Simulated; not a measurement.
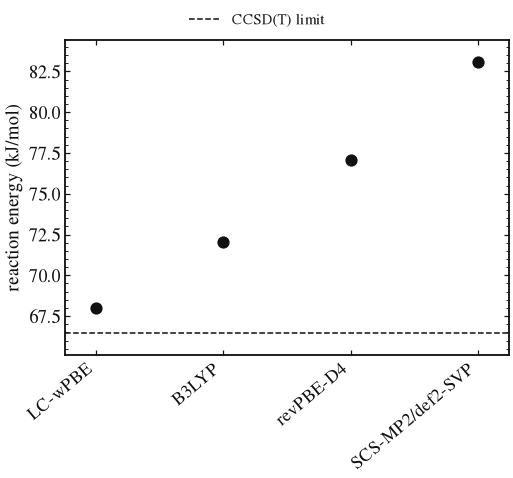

Electronic reaction energy of CH₅B₂N (NB1BC1) + H₂ ([H][H]) → CH₄B₂ (B1BC1) + NH₃ (N) (SMILES in brackets) at several levels (functionals in def2-TZVPP unless a basis is named), isolated molecules at PBE0-D4 triple-zeta geometries, minima by their frequencies, no zero-point or thermal terms. The line is frozen-core CCSD(T) at the basis limit (MP2 extrapolated from triple and quadruple zeta, plus CCSD(T) less MP2 in a smaller set). No dispersion term is added to LC-wPBE and B3LYP. The distance of SCS-MP2/def2-SVP to the limit includes basis error.

Which level comes closest to the line (CCSD(T) limit), and which misses most?

Answer. Closest LC-wPBE (68.0 kJ/mol), against 66.5 kJ/mol; farthest SCS-MP2/def2-SVP (83.1 kJ/mol).

What range do the values span, the line included?

Answer. From 66.5 kJ/mol (CCSD(T) limit) to 83.1 kJ/mol (SCS-MP2/def2-SVP).
